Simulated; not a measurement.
# TlBr seen along its three axes

TlBr in the hexagonal space group P6₃/mmc, with a = 5.553 Å and c = 6.531 Å. The picture shows the structure after relaxing cell and atoms with PBEsol.

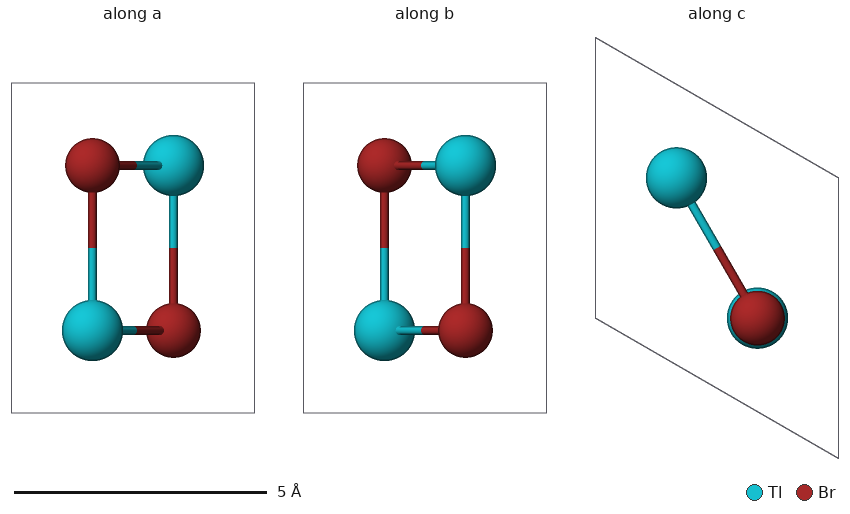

Down c the outline of the cell is a rhombus with angles of 60° and 120°, 5.55 Å on a side. The other two views show the cell's height c = 6.53 Å.

Atoms that lie behind one another merge in such a view: the 4 balls drawn show at 4 places down a, 4 places down b and 2 places down c.

This arrangement was built for the calculation; it isn't taken from a measured crystal.

The run (cell relaxation, PBEsol, TlBr, 4 atoms, k-mesh 8×8×6, cutoff 420 eV) took 15 s on 4 threads of Arm Neoverse V1, shared host.
